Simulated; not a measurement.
## Molecular dynamics of SnNH$_{4}$OF (part 1 of 4)

- system: SnNH$_{4}$OF
- method: RKS LDA/def2-SVP

It belongs to a series of runs on one base structure; here: dynamics from the highest image of the converged band. Figures and captions count atoms from 1; the log counts them from 0 in places.

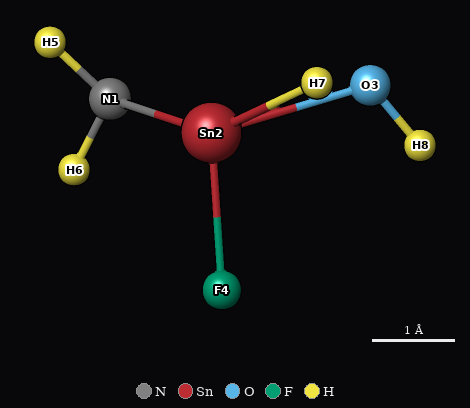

Figure 1. The input geometry (ball-and-stick view, seen at a tilt; atoms are numbered from 1 in the order of the input). Sticks mark near contacts. Bond lengths as drawn: F–Sn 1.95 Å, H–N 1.03 Å, H–O 0.98 Å, H–Sn 1.76 Å, N–Sn 2.02 Å and O–Sn 2.09 Å.

**Input file**
```yaml
crystal:
  periodic: [false, false, false]
  atoms:
    - { symbol: "N", position_ang: [-0.900365, 1.394076, -0.118549] }
    - { symbol: Sn, position_ang: [0.066781, -0.216805, 0.625194] }
    - { symbol: O, position_ang: [1.694277, -0.667964, -0.607929] }
    - { symbol: F, position_ang: [-1.194952, -1.586689, 0.059027] }
    - { symbol: H, position_ang: [-0.901644, 2.2193, 0.496197] }
    - { symbol: H, position_ang: [-1.873471, 1.147499, -0.356153] }
    - { symbol: H, position_ang: [1.630709, -0.903113, 1.046339] }
    - { symbol: H, position_ang: [1.570665, -1.443502, -1.200027] }
basis:
  gaussian: { orbitals: def2-SVP }
hamiltonian:
  xc: lda
md:
  timestep: 0.5
  n_steps: 200
  ensemble: nve
  temperature: 300.0
  initial_velocities: maxwell_boltzmann
  seed: 7070
```

Machine: 2 threads of Arm Neoverse V1, 24 GiB of memory available, shared host.

Run as:
```bash
dft run input.yaml --threads 2 --pin off --max-ram 3072MiB --backend cpu --events-out ev --progress --plain --runs-dir out
```

**What the program printed**
```
Engine: dft, aarch64-unknown-linux-gnu
Functional definition: SPW92
  exchange = slater_x
  correlation = pw_c
986 factors; their error is unknown
mean field evaluation 1: about -12074.8778 eV, gradient 9.1e1 eV
mean field evaluation 2: about -11934.2023 eV, gradient 2.2e2 eV
mean field evaluation 4: about -12088.6572 eV, gradient 3.5e1 eV
mean field evaluation 8: about -12091.0200 eV, gradient 6.5e-1 eV
mean field evaluation 16: about -12090.9884 eV, gradient 4.5e-4 eV
mean field -12090.98840807 eV, -444.3356284303 hartree, gradient 3.2e-5 eV, S^2 0.000000; 0 other end points of the search recorded, 0 dependent functions left out
the calculation of the forces begins
reference -12090.98844458 eV, -444.3356297720 hartree; 25, 25 occupied and 63, 63 virtual orbitals, 986 factors
md step     0: t =     0.00 fs  T =   300.0 K  F+E_penalty+E_count = -12090.98840807 eV  E_kin = 0.232668 eV  conserved = -12090.75574007 eV  (29 SCF iters)
these checks for a lower state are left out or cut short: starts, cluster_reference, orbital_swaps, neighbouring_geometries, increment
986 factors; their error is unknown
mean field -12090.98310666 eV, -444.3354336069 hartree, gradient 2.0e-5 eV, S^2 0.000000; 0 other end points of the search recorded, 0 dependent functions left out
the calculation of the forces begins
reference -12090.98314302 eV, -444.3354349433 hartree; 25, 25 occupied and 63, 63 virtual orbitals, 986 factors
md step     1: t =     0.50 fs  T =   293.3 K  F+E_penalty+E_count = -12090.98310666 eV  E_kin = 0.227444 eV  conserved = -12090.75566291 eV  (30 SCF iters)
[... from here on the SCF iterations and repeated set-up lines of each step are left out, up to the last step ...]
md step     2: t =     1.00 fs  T =   275.4 K  F+E_penalty+E_count = -12090.96893309 eV  E_kin = 0.213615 eV  conserved = -12090.75531762 eV  (30 SCF iters)
md step     3: t =     1.50 fs  T =   253.5 K  F+E_penalty+E_count = -12090.95144130 eV  E_kin = 0.196594 eV  conserved = -12090.75484704 eV  (30 SCF iters)
md step     4: t =     2.00 fs  T =   236.5 K  F+E_penalty+E_count = -12090.93795540 eV  E_kin = 0.183443 eV  conserved = -12090.75451207 eV  (30 SCF iters)
md step     5: t =     2.50 fs  T =   230.9 K  F+E_penalty+E_count = -12090.93362258 eV  E_kin = 0.179102 eV  conserved = -12090.75452098 eV  (31 SCF iters)
md step     6: t =     3.00 fs  T =   236.6 K  F+E_penalty+E_count = -12090.93832840 eV  E_kin = 0.183466 eV  conserved = -12090.75486232 eV  (31 SCF iters)
md step     7: t =     3.50 fs  T =   247.0 K  F+E_penalty+E_count = -12090.94685936 eV  E_kin = 0.191544 eV  conserved = -12090.75531560 eV  (31 SCF iters)
md step     8: t =     4.00 fs  T =   253.4 K  F+E_penalty+E_count = -12090.95216099 eV  E_kin = 0.196533 eV  conserved = -12090.75562812 eV  (31 SCF iters)
md step     9: t =     4.50 fs  T =   249.5 K  F+E_penalty+E_count = -12090.94917188 eV  E_kin = 0.193497 eV  conserved = -12090.75567451 eV  (32 SCF iters)
md step    10: t =     5.00 fs  T =   233.9 K  F+E_penalty+E_count = -12090.93685570 eV  E_kin = 0.181373 eV  conserved = -12090.75548309 eV  (32 SCF iters)
md step    11: t =     5.50 fs  T =   209.8 K  F+E_penalty+E_count = -12090.91791505 eV  E_kin = 0.162747 eV  conserved = -12090.75516761 eV  (32 SCF iters)
md step    12: t =     6.00 fs  T =   183.4 K  F+E_penalty+E_count = -12090.89711682 eV  E_kin = 0.142267 eV  conserved = -12090.75485020 eV  (32 SCF iters)
md step    13: t =     6.50 fs  T =   160.9 K  F+E_penalty+E_count = -12090.87938030 eV  E_kin = 0.124759 eV  conserved = -12090.75462177 eV  (32 SCF iters)
md step    14: t =     7.00 fs  T =   146.7 K  F+E_penalty+E_count = -12090.86830083 eV  E_kin = 0.113769 eV  conserved = -12090.75453149 eV  (32 SCF iters)
md step    15: t =     7.50 fs  T =   142.8 K  F+E_penalty+E_count = -12090.86531388 eV  E_kin = 0.110722 eV  conserved = -12090.75459226 eV  (30 SCF iters)
md step    16: t =     8.00 fs  T =   147.9 K  F+E_penalty+E_count = -12090.86946437 eV  E_kin = 0.114679 eV  conserved = -12090.75478522 eV  (31 SCF iters)
md step    17: t =     8.50 fs  T =   158.2 K  F+E_penalty+E_count = -12090.87772042 eV  E_kin = 0.122660 eV  conserved = -12090.75506028 eV  (31 SCF iters)
md step    18: t =     9.00 fs  T =   168.2 K  F+E_penalty+E_count = -12090.88581291 eV  E_kin = 0.130478 eV  conserved = -12090.75533490 eV  (30 SCF iters)
md step    19: t =     9.50 fs  T =   172.9 K  F+E_penalty+E_count = -12090.88958493 eV  E_kin = 0.134084 eV  conserved = -12090.75550134 eV  (32 SCF iters)
md step    20: t =    10.00 fs  T =   169.2 K  F+E_penalty+E_count = -12090.88668884 eV  E_kin = 0.131231 eV  conserved = -12090.75545745 eV  (32 SCF iters)
md step    21: t =    10.50 fs  T =   158.5 K  F+E_penalty+E_count = -12090.87811782 eV  E_kin = 0.122953 eV  conserved = -12090.75516504 eV  (32 SCF iters)
md step    22: t =    11.00 fs  T =   146.9 K  F+E_penalty+E_count = -12090.86866515 eV  E_kin = 0.113952 eV  conserved = -12090.75471308 eV  (32 SCF iters)
md step    23: t =    11.50 fs  T =   143.3 K  F+E_penalty+E_count = -12090.86543954 eV  E_kin = 0.111125 eV  conserved = -12090.75431476 eV  (32 SCF iters)
md step    24: t =    12.00 fs  T =   155.3 K  F+E_penalty+E_count = -12090.87459786 eV  E_kin = 0.120411 eV  conserved = -12090.75418712 eV  (32 SCF iters)
md step    25: t =    12.50 fs  T =   185.3 K  F+E_penalty+E_count = -12090.89811249 eV  E_kin = 0.143727 eV  conserved = -12090.75438566 eV  (31 SCF iters)
md step    26: t =    13.00 fs  T =   229.8 K  F+E_penalty+E_count = -12090.93296783 eV  E_kin = 0.178216 eV  conserved = -12090.75475205 eV  (31 SCF iters)
md step    27: t =    13.50 fs  T =   281.7 K  F+E_penalty+E_count = -12090.97351439 eV  E_kin = 0.218479 eV  conserved = -12090.75503557 eV  (31 SCF iters)
md step    28: t =    14.00 fs  T =   335.5 K  F+E_penalty+E_count = -12091.01523209 eV  E_kin = 0.260167 eV  conserved = -12090.75506523 eV  (31 SCF iters)
md step    29: t =    14.50 fs  T =   390.2 K  F+E_penalty+E_count = -12091.05741454 eV  E_kin = 0.302596 eV  conserved = -12090.75481816 eV  (31 SCF iters)
md step    30: t =    15.00 fs  T =   450.4 K  F+E_penalty+E_count = -12091.10366021 eV  E_kin = 0.349282 eV  conserved = -12090.75437863 eV  (31 SCF iters)
md step    31: t =    15.50 fs  T =   524.5 K  F+E_penalty+E_count = -12091.16068333 eV  E_kin = 0.406820 eV  conserved = -12090.75386379 eV  (30 SCF iters)
md step    32: t =    16.00 fs  T =   623.0 K  F+E_penalty+E_count = -12091.23652898 eV  E_kin = 0.483148 eV  conserved = -12090.75338137 eV  (31 SCF iters)
md step    33: t =    16.50 fs  T =   755.4 K  F+E_penalty+E_count = -12091.33888711 eV  E_kin = 0.585851 eV  conserved = -12090.75303617 eV  (31 SCF iters)
md step    34: t =    17.00 fs  T =   929.0 K  F+E_penalty+E_count = -12091.47348752 eV  E_kin = 0.720503 eV  conserved = -12090.75298451 eV  (31 SCF iters)
md step    35: t =    17.50 fs  T =  1145.4 K  F+E_penalty+E_count = -12091.64184189 eV  E_kin = 0.888298 eV  conserved = -12090.75354365 eV  (31 SCF iters)
md step    36: t =    18.00 fs  T =  1394.5 K  F+E_penalty+E_count = -12091.83686925 eV  E_kin = 1.081533 eV  conserved = -12090.75533670 eV  (30 SCF iters)
md step    37: t =    18.50 fs  T =  1644.4 K  F+E_penalty+E_count = -12092.03464109 eV  E_kin = 1.275352 eV  conserved = -12090.75928949 eV  (30 SCF iters)
md step    38: t =    19.00 fs  T =  1827.7 K  F+E_penalty+E_count = -12092.18327185 eV  E_kin = 1.417468 eV  conserved = -12090.76580346 eV  (29 SCF iters)
md step    39: t =    19.50 fs  T =  1844.8 K  F+E_penalty+E_count = -12092.20270413 eV  E_kin = 1.430749 eV  conserved = -12090.77195492 eV  (30 SCF iters)
md step    40: t =    20.00 fs  T =  1632.1 K  F+E_penalty+E_count = -12092.03439458 eV  E_kin = 1.265760 eV  conserved = -12090.76863440 eV  (29 SCF iters)
md step    41: t =    20.50 fs  T =  1307.4 K  F+E_penalty+E_count = -12091.76456735 eV  E_kin = 1.013984 eV  conserved = -12090.75058287 eV  (28 SCF iters)
md step    42: t =    21.00 fs  T =  1188.2 K  F+E_penalty+E_count = -12091.66079928 eV  E_kin = 0.921537 eV  conserved = -12090.73926254 eV  (29 SCF iters)
md step    43: t =    21.50 fs  T =  1445.2 K  F+E_penalty+E_count = -12091.87448632 eV  E_kin = 1.120869 eV  conserved = -12090.75361737 eV  (29 SCF iters)
md step    44: t =    22.00 fs  T =  1858.7 K  F+E_penalty+E_count = -12092.21177205 eV  E_kin = 1.441533 eV  conserved = -12090.77023891 eV  (29 SCF iters)
md step    45: t =    22.50 fs  T =  2123.8 K  F+E_penalty+E_count = -12092.41965487 eV  E_kin = 1.647162 eV  conserved = -12090.77249323 eV  (28 SCF iters)
md step    46: t =    23.00 fs  T =  2145.4 K  F+E_penalty+E_count = -12092.43093236 eV  E_kin = 1.663910 eV  conserved = -12090.76702274 eV  (29 SCF iters)
md step    47: t =    23.50 fs  T =  1987.7 K  F+E_penalty+E_count = -12092.30278523 eV  E_kin = 1.541561 eV  conserved = -12090.76122452 eV  (29 SCF iters)
md step    48: t =    24.00 fs  T =  1746.2 K  F+E_penalty+E_count = -12092.11150462 eV  E_kin = 1.354274 eV  conserved = -12090.75723062 eV  (28 SCF iters)
md step    49: t =    24.50 fs  T =  1494.2 K  F+E_penalty+E_count = -12091.91368375 eV  E_kin = 1.158835 eV  conserved = -12090.75484869 eV  (29 SCF iters)
md step    50: t =    25.00 fs  T =  1277.8 K  F+E_penalty+E_count = -12091.74453688 eV  E_kin = 0.991023 eV  conserved = -12090.75351437 eV  (29 SCF iters)
md step    51: t =    25.50 fs  T =  1124.0 K  F+E_penalty+E_count = -12091.62449575 eV  E_kin = 0.871697 eV  conserved = -12090.75279834 eV  (30 SCF iters)
md step    52: t =    26.00 fs  T =  1047.6 K  F+E_penalty+E_count = -12091.56491161 eV  E_kin = 0.812468 eV  conserved = -12090.75244337 eV  (30 SCF iters)
md step    53: t =    26.50 fs  T =  1056.4 K  F+E_penalty+E_count = -12091.57160185 eV  E_kin = 0.819283 eV  conserved = -12090.75231929 eV  (29 SCF iters)
md step    54: t =    27.00 fs  T =  1153.0 K  F+E_penalty+E_count = -12091.64665069 eV  E_kin = 0.894250 eV  conserved = -12090.75240021 eV  (29 SCF iters)
md step    55: t =    27.50 fs  T =  1335.8 K  F+E_penalty+E_count = -12091.78875415 eV  E_kin = 1.035980 eV  conserved = -12090.75277446 eV  (30 SCF iters)
md step    56: t =    28.00 fs  T =  1596.5 K  F+E_penalty+E_count = -12091.99192016 eV  E_kin = 1.238215 eV  conserved = -12090.75370504 eV  (30 SCF iters)
md step    57: t =    28.50 fs  T =  1916.0 K  F+E_penalty+E_count = -12092.24170546 eV  E_kin = 1.485976 eV  conserved = -12090.75572901 eV  (30 SCF iters)
md step    58: t =    29.00 fs  T =  2253.7 K  F+E_penalty+E_count = -12092.50766299 eV  E_kin = 1.747897 eV  conserved = -12090.75976644 eV  (29 SCF iters)
md step    59: t =    29.50 fs  T =  2532.8 K  F+E_penalty+E_count = -12092.73119585 eV  E_kin = 1.964304 eV  conserved = -12090.76689203 eV  (30 SCF iters)
md step    60: t =    30.00 fs  T =  2628.2 K  F+E_penalty+E_count = -12092.81472617 eV  E_kin = 2.038346 eV  conserved = -12090.77637973 eV  (29 SCF iters)
md step    61: t =    30.50 fs  T =  2405.0 K  F+E_penalty+E_count = -12092.64521545 eV  E_kin = 1.865216 eV  conserved = -12090.77999945 eV  (29 SCF iters)
md step    62: t =    31.00 fs  T =  1888.6 K  F+E_penalty+E_count = -12092.22630791 eV  E_kin = 1.464692 eV  conserved = -12090.76161563 eV  (28 SCF iters)
md step    63: t =    31.50 fs  T =  1466.5 K  F+E_penalty+E_count = -12091.87034414 eV  E_kin = 1.137345 eV  conserved = -12090.73299875 eV  (29 SCF iters)
md step    64: t =    32.00 fs  T =  1583.0 K  F+E_penalty+E_count = -12091.97054747 eV  E_kin = 1.227685 eV  conserved = -12090.74286210 eV  (28 SCF iters)
md step    65: t =    32.50 fs  T =  2092.3 K  F+E_penalty+E_count = -12092.39573477 eV  E_kin = 1.622719 eV  conserved = -12090.77301614 eV  (29 SCF iters)
md step    66: t =    33.00 fs  T =  2482.9 K  F+E_penalty+E_count = -12092.70636319 eV  E_kin = 1.925599 eV  conserved = -12090.78076389 eV  (29 SCF iters)
md step    67: t =    33.50 fs  T =  2523.8 K  F+E_penalty+E_count = -12092.72975079 eV  E_kin = 1.957358 eV  conserved = -12090.77239262 eV  (29 SCF iters)
md step    68: t =    34.00 fs  T =  2297.6 K  F+E_penalty+E_count = -12092.54475473 eV  E_kin = 1.781928 eV  conserved = -12090.76282720 eV  (30 SCF iters)
md step    69: t =    34.50 fs  T =  1959.8 K  F+E_penalty+E_count = -12092.27661962 eV  E_kin = 1.519944 eV  conserved = -12090.75667555 eV  (30 SCF iters)
md step    70: t =    35.00 fs  T =  1624.4 K  F+E_penalty+E_count = -12092.01336059 eV  E_kin = 1.259824 eV  conserved = -12090.75353654 eV  (29 SCF iters)
md step    71: t =    35.50 fs  T =  1353.8 K  F+E_penalty+E_count = -12091.80216083 eV  E_kin = 1.049957 eV  conserved = -12090.75220398 eV  (29 SCF iters)
md step    72: t =    36.00 fs  T =  1176.2 K  F+E_penalty+E_count = -12091.66397590 eV  E_kin = 0.912202 eV  conserved = -12090.75177348 eV  (29 SCF iters)
md step    73: t =    36.50 fs  T =  1101.5 K  F+E_penalty+E_count = -12091.60602660 eV  E_kin = 0.854286 eV  conserved = -12090.75174056 eV  (30 SCF iters)
md step    74: t =    37.00 fs  T =  1131.1 K  F+E_penalty+E_count = -12091.62911122 eV  E_kin = 0.877203 eV  conserved = -12090.75190819 eV  (29 SCF iters)
md step    75: t =    37.50 fs  T =  1261.4 K  F+E_penalty+E_count = -12091.73058601 eV  E_kin = 0.978283 eV  conserved = -12090.75230322 eV  (29 SCF iters)
md step    76: t =    38.00 fs  T =  1484.0 K  F+E_penalty+E_count = -12091.90406230 eV  E_kin = 1.150901 eV  conserved = -12090.75316154 eV  (29 SCF iters)
md step    77: t =    38.50 fs  T =  1780.7 K  F+E_penalty+E_count = -12092.13604432 eV  E_kin = 1.381058 eV  conserved = -12090.75498681 eV  (29 SCF iters)
md step    78: t =    39.00 fs  T =  2114.8 K  F+E_penalty+E_count = -12092.39877561 eV  E_kin = 1.640136 eV  conserved = -12090.75863926 eV  (29 SCF iters)
md step    79: t =    39.50 fs  T =  2415.7 K  F+E_penalty+E_count = -12092.63864084 eV  E_kin = 1.873501 eV  conserved = -12090.76513983 eV  (29 SCF iters)
md step    80: t =    40.00 fs  T =  2567.2 K  F+E_penalty+E_count = -12092.76504690 eV  E_kin = 1.990998 eV  conserved = -12090.77404842 eV  (29 SCF iters)
md step    81: t =    40.50 fs  T =  2434.7 K  F+E_penalty+E_count = -12092.66702870 eV  E_kin = 1.888227 eV  conserved = -12090.77880192 eV  (29 SCF iters)
md step    82: t =    41.00 fs  T =  2003.6 K  F+E_penalty+E_count = -12092.31945082 eV  E_kin = 1.553915 eV  conserved = -12090.76553627 eV  (29 SCF iters)
md step    83: t =    41.50 fs  T =  1567.7 K  F+E_penalty+E_count = -12091.95550734 eV  E_kin = 1.215877 eV  conserved = -12090.73963001 eV  (30 SCF iters)
md step    84: t =    42.00 fs  T =  1542.6 K  F+E_penalty+E_count = -12091.93781731 eV  E_kin = 1.196409 eV  conserved = -12090.74140788 eV  (29 SCF iters)
md step    85: t =    42.50 fs  T =  1906.7 K  F+E_penalty+E_count = -12092.24521076 eV  E_kin = 1.478762 eV  conserved = -12090.76644900 eV  (28 SCF iters)
md step    86: t =    43.00 fs  T =  2250.4 K  F+E_penalty+E_count = -12092.52194027 eV  E_kin = 1.745352 eV  conserved = -12090.77658860 eV  (29 SCF iters)
md step    87: t =    43.50 fs  T =  2325.0 K  F+E_penalty+E_count = -12092.57442304 eV  E_kin = 1.803215 eV  conserved = -12090.77120790 eV  (29 SCF iters)
md step    88: t =    44.00 fs  T =  2160.7 K  F+E_penalty+E_count = -12092.43898317 eV  E_kin = 1.675789 eV  conserved = -12090.76319463 eV  (29 SCF iters)
md step    89: t =    44.50 fs  T =  1879.8 K  F+E_penalty+E_count = -12092.21558802 eV  E_kin = 1.457926 eV  conserved = -12090.75766169 eV  (29 SCF iters)
md step    90: t =    45.00 fs  T =  1581.8 K  F+E_penalty+E_count = -12091.98142611 eV  E_kin = 1.226789 eV  conserved = -12090.75463748 eV  (29 SCF iters)
md step    91: t =    45.50 fs  T =  1325.6 K  F+E_penalty+E_count = -12091.78118033 eV  E_kin = 1.028045 eV  conserved = -12090.75313495 eV  (30 SCF iters)
md step    92: t =    46.00 fs  T =  1141.9 K  F+E_penalty+E_count = -12091.63802541 eV  E_kin = 0.885606 eV  conserved = -12090.75241988 eV  (30 SCF iters)
md step    93: t =    46.50 fs  T =  1046.1 K  F+E_penalty+E_count = -12091.56341966 eV  E_kin = 0.811305 eV  conserved = -12090.75211445 eV  (30 SCF iters)
md step    94: t =    47.00 fs  T =  1044.9 K  F+E_penalty+E_count = -12091.56243031 eV  E_kin = 0.810361 eV  conserved = -12090.75206885 eV  (30 SCF iters)
md step    95: t =    47.50 fs  T =  1139.3 K  F+E_penalty+E_count = -12091.63589232 eV  E_kin = 0.883625 eV  conserved = -12090.75226749 eV  (29 SCF iters)
md step    96: t =    48.00 fs  T =  1325.2 K  F+E_penalty+E_count = -12091.78062442 eV  E_kin = 1.027801 eV  conserved = -12090.75282347 eV  (30 SCF iters)
md step    97: t =    48.50 fs  T =  1590.7 K  F+E_penalty+E_count = -12091.98776046 eV  E_kin = 1.233688 eV  conserved = -12090.75407273 eV  (29 SCF iters)
md step    98: t =    49.00 fs  T =  1909.8 K  F+E_penalty+E_count = -12092.23788946 eV  E_kin = 1.481135 eV  conserved = -12090.75675412 eV  (29 SCF iters)
md step    99: t =    49.50 fs  T =  2229.0 K  F+E_penalty+E_count = -12092.49081651 eV  E_kin = 1.728723 eV  conserved = -12090.76209331 eV  (29 SCF iters)
md step   100: t =    50.00 fs  T =  2448.9 K  F+E_penalty+E_count = -12092.67029146 eV  E_kin = 1.899287 eV  conserved = -12090.77100400 eV  (29 SCF iters)
md step   101: t =    50.50 fs  T =  2423.3 K  F+E_penalty+E_count = -12092.65963473 eV  E_kin = 1.879395 eV  conserved = -12090.78023998 eV  (29 SCF iters)
md step   102: t =    51.00 fs  T =  2051.4 K  F+E_penalty+E_count = -12092.36691892 eV  E_kin = 1.590976 eV  conserved = -12090.77594275 eV  (29 SCF iters)
md step   103: t =    51.50 fs  T =  1516.7 K  F+E_penalty+E_count = -12091.92362096 eV  E_kin = 1.176323 eV  conserved = -12090.74729795 eV  (29 SCF iters)
md step   104: t =    52.00 fs  T =  1329.9 K  F+E_penalty+E_count = -12091.76384058 eV  E_kin = 1.031441 eV  conserved = -12090.73239933 eV  (29 SCF iters)
md step   105: t =    52.50 fs  T =  1709.6 K  F+E_penalty+E_count = -12092.08581034 eV  E_kin = 1.325896 eV  conserved = -12090.75991414 eV  (30 SCF iters)
md step   106: t =    53.00 fs  T =  2229.6 K  F+E_penalty+E_count = -12092.51046371 eV  E_kin = 1.729184 eV  conserved = -12090.78127927 eV  (29 SCF iters)
md step   107: t =    53.50 fs  T =  2454.0 K  F+E_penalty+E_count = -12092.68143735 eV  E_kin = 1.903259 eV  conserved = -12090.77817836 eV  (29 SCF iters)
md step   108: t =    54.00 fs  T =  2337.3 K  F+E_penalty+E_count = -12092.58026107 eV  E_kin = 1.812744 eV  conserved = -12090.76751734 eV  (29 SCF iters)
```

Run time: the LDA/def2-SVP dynamics run behind this (8 atoms in its input) took 2.9 min (wall time) on 2 threads of Arm Neoverse V1. The machine was shared, and the program was a development build.
